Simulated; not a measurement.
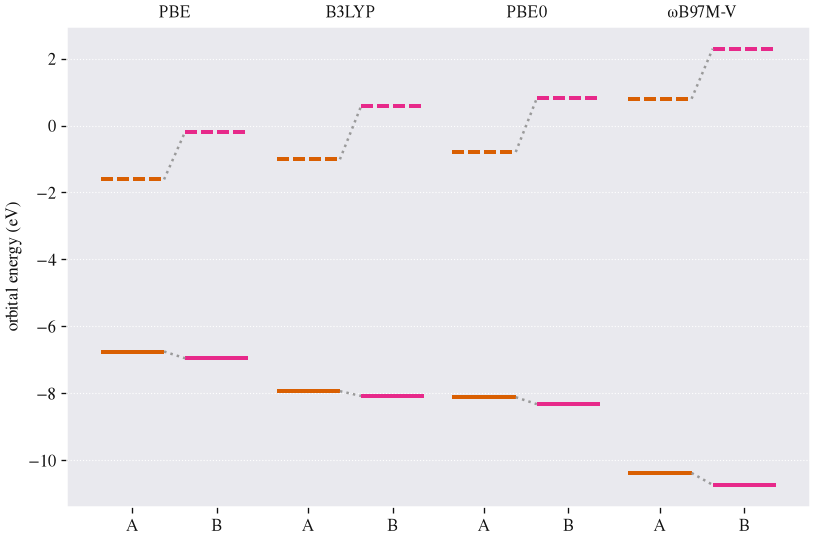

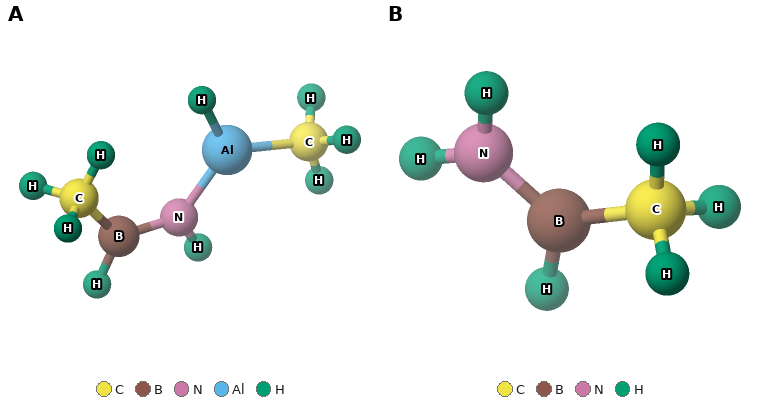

One change: A, C₂H₉AlBN (SMILES CB[NH][AlH][CH3]), becomes B, CH₆BN (SMILES CBN). CH₄Al (bound through Al) on N is replaced by H. HOMO (solid) and LUMO (dashed) computed in def2-TZVPP at PBE0-D4/def2-TZVP geometries, both minima by their frequencies, gas phase. Empty levels above zero depend strongly on the basis.

What does the change do to HOMO and LUMO?

PBE: the HOMO falls by 0.20 eV, the LUMO rises by 1.43 eV, and the separation goes from 5.14 to 6.77 eV. B3LYP: the HOMO falls by 0.14 eV, the LUMO rises by 1.58 eV, and the separation goes from 6.92 to 8.65 eV. PBE0: the HOMO falls by 0.21 eV, the LUMO rises by 1.61 eV, and the separation goes from 7.32 to 9.14 eV. ωB97M-V: the HOMO falls by 0.36 eV, the LUMO rises by 1.49 eV, and the separation goes from 11.18 to 13.02 eV.

Do the functionals agree on the effect?

They agree on the direction for both levels; the HOMO shift lies between −0.36 and −0.14 eV and the LUMO shift between 1.43 and 1.61 eV, while the separations themselves differ by up to 6.3 eV between functionals.

Note: one conformer of each flexible molecule.
